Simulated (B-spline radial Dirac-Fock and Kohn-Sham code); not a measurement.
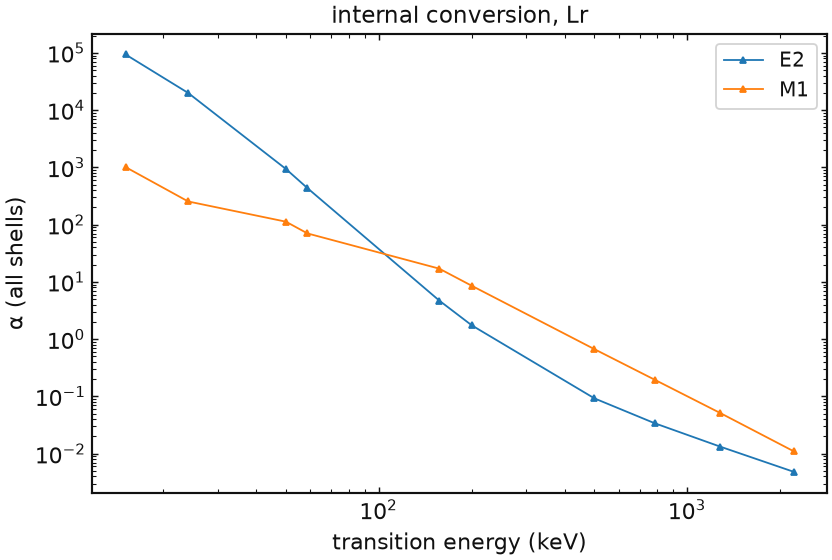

Total internal conversion coefficients against transition energy, at the marked points and joined by straight lines (also across edges). The total sums all shells and leaves out internal pair formation. It refers to lawrencium (Z = 103). Level of theory: a Dirac–Hartree–Slater potential of the neutral atom, no hole, surface-current nucleus; calculated with a radial B-spline solver.

What can be read from it?

E2 goes from 93900 at 15.1 keV to 0.00483 at 2210 keV; M1 goes from 1010 at 15.1 keV to 0.0110 at 2210 keV.
